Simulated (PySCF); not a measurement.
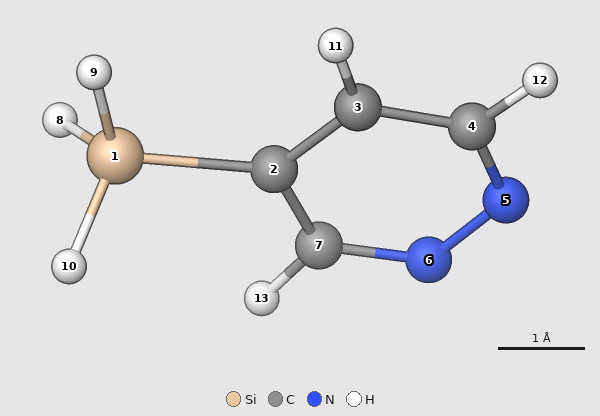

Fig. 1: The structure (ball-and-stick view, seen at a tilt; atoms are numbered from 1 in the order of the input). Bond lengths as drawn: C–C 1.39 to 1.41 Å, C–H 1.09 Å, C–N 1.32 Å, C–Si 1.88 Å, H–Si 1.45 Å and N–N 1.32 Å.

NMR shielding calculation, with input and output: C4H6N2Si

- system: C4H6N2Si, SMILES [SiH3]c1ccnnc1
- method: GIAO HSE06/pcSseg-1 NMR shielding, non-relativistic, IEF-PCM chloroform (PySCF 2.14.0)

The geometry comes from this level: GFN1-xTB. Figures and captions count atoms from 1; the log counts them from 0 in places.

### Input
```
{"job": {"xc": "HSE06", "basis": "pcSseg-1", "solvent": "chloroform", "scf": {"conv": 1e-07}, "kind": "nmr", "pop": false}, "charge": 0, "multiplicity": 1}
Si     2.107766    -0.151853     0.122062
C      0.238531     0.066824     0.023411
C     -0.680376    -0.967491    -0.169471
C     -2.032043    -0.649757    -0.221346
N     -2.499905     0.580216    -0.098335
N     -1.656245     1.578912     0.085521
C     -0.360067     1.340027     0.143783
H      2.742083     0.616956    -0.934728
H      2.436501    -1.558945    -0.021606
H      2.585055     0.342431     1.401928
H     -0.360173    -1.999161    -0.277523
H     -2.782103    -1.420789    -0.369433
H      0.256587     2.223117     0.298009
```

The first line tells a small driver script what to run in PySCF; the rest is the geometry in Å.

Machine: 1 CPU thread, shared host.

Command:
```bash
OMP_NUM_THREADS=1 python <driver script> task.json out
```

### What the program printed
```
final grid: 110976 points
cycle   1  E = -554.5308097309  dE =  1.011e+00  |g| = 2.637e-01  |ddm| = 3.552e+00
cycle   2  E = -554.5384746865  dE = -7.665e-03  |g| = 1.804e-01  |ddm| = 5.539e-01
cycle   3  E = -554.5440010360  dE = -5.526e-03  |g| = 1.001e-01  |ddm| = 2.376e-01
cycle   4  E = -554.5465350711  dE = -2.534e-03  |g| = 2.914e-02  |ddm| = 1.199e-01
cycle   5  E = -554.5467234904  dE = -1.884e-04  |g| = 9.512e-03  |ddm| = 3.617e-02
cycle   6  E = -554.5467417795  dE = -1.829e-05  |g| = 2.653e-03  |ddm| = 8.464e-03
cycle   7  E = -554.5467434565  dE = -1.677e-06  |g| = 2.761e-04  |ddm| = 2.361e-03
cycle   8  E = -554.5467434872  dE = -3.062e-08  |g| = 7.790e-05  |ddm| = 3.340e-04
converged SCF energy = -554.5467434872

GIAO shielding tensors (ppm)
atom      isotropic    diamagn.    paramagn.     s11        s22        s33       span
  0 Si     419.370     881.086    -461.715    379.624    416.616    461.872     82.248
  1 C       47.288     259.755    -212.467    -65.497     10.619    196.743    262.240
  2 C       44.426     253.709    -209.283    -81.832     37.897    177.212    259.044
  3 C       27.851     250.387    -222.536   -103.399     36.235    150.717    254.116
  4 N     -186.684     324.001    -510.685   -593.980   -217.129    251.058    845.038
  5 N     -177.425     323.574    -500.999   -559.944   -219.464    247.134    807.078
  6 C       21.618     250.250    -228.632   -111.260     29.577    146.539    257.799
  7 H       27.260      29.004      -1.744     23.934     25.659     32.188      8.254
  8 H       27.468      29.313      -1.846     23.763     26.432     32.209      8.446
  9 H       27.261      29.012      -1.752     23.913     25.684     32.185      8.272
 10 H       23.594      32.074      -8.480     20.259     21.563     28.961      8.702
 11 H       22.032      28.399      -6.366     19.400     19.595     27.101      7.701
 12 H       21.908      30.475      -8.568     18.464     18.636     28.623     10.159
```

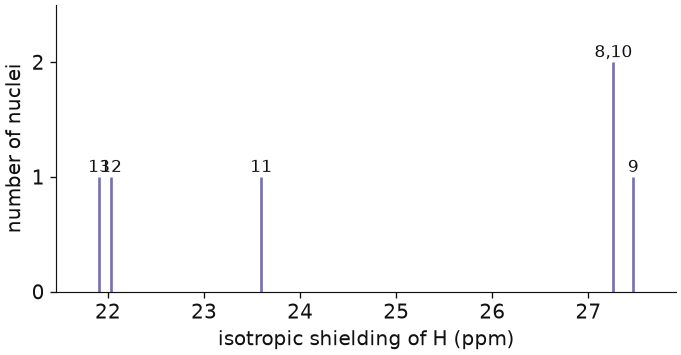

Fig. 2: Isotropic shieldings of the hydrogen nuclei in this fixed geometry, labelled by atom number; shielding grows to the right, so chemical shift grows to the left. The least shielded is H13 (21.9 ppm), the most shielded H9 (27.5 ppm).

### Summary

- outcome: converged
- total energy: −554.546743 hartree
- HOMO: −6.64 eV
- LUMO: −2.16 eV
- dipole moment: 5.10 D
- isotropic shielding, Si: 419.4 ppm
- isotropic shielding, C: 21.6 to 47.3 ppm
- isotropic shielding, N: −186.7 to −177.4 ppm
- isotropic shielding, H: 21.9 to 27.5 ppm
- wall time: 19 s
- peak memory: 0.96 GiB

Hardware: one thread of Intel Xeon Platinum 8488C. The machine was shared with other jobs.
